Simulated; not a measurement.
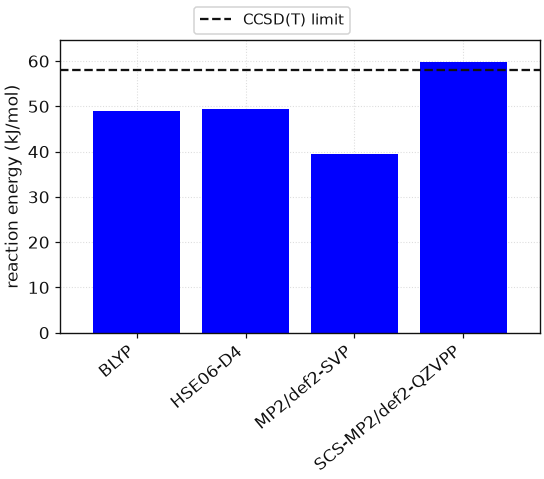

Electronic reaction energy of C₂H₇In (C[CH2][InH2]) + GaHOClF ([OH][Ga]([F])[Cl]) → C₂H₅ClFGaO (CC[O][Ga]([F])[Cl]) + InH₃ ([InH3]) (SMILES in brackets) at several levels (functionals in def2-TZVPP unless a basis is named), isolated molecules at PBE0-D4 triple-zeta geometries, minima by their frequencies, no zero-point or thermal terms. The line is frozen-core CCSD(T) at the basis limit (MP2 extrapolated from triple and quadruple zeta, plus CCSD(T) less MP2 in a smaller set). No dispersion term is added to BLYP. The distance of MP2/def2-SVP and SCS-MP2/def2-QZVPP to the limit includes basis error. Core potentials past Kr. The limit lies 5.6 kJ/mol from CCSD(T)/def2-TZVPP, so the line itself is uncertain by a part of that.

### Which level comes closest to the line (CCSD(T) limit), and which misses most?

Closest SCS-MP2/def2-QZVPP (59.8 kJ/mol), against 58.1 kJ/mol; farthest MP2/def2-SVP (39.4 kJ/mol).

### What do zero-point energy and temperature add?

Zero-point change −5.8 kJ/mol; at 298.15 K and 1 bar the CCSD(T) limit plus thermal terms gives an enthalpy of reaction of 52.5 and a free energy of 60.8 kJ/mol (harmonic PBE0-D4 modes, ideal gas).

Known limits of this run: no scalar relativity up to krypton; outer-core shells are correlated without core-valence functions, which makes the correlated values less sure; spin-orbit coupling is left out, and with In it can shift these values; one conformer of each flexible molecule.
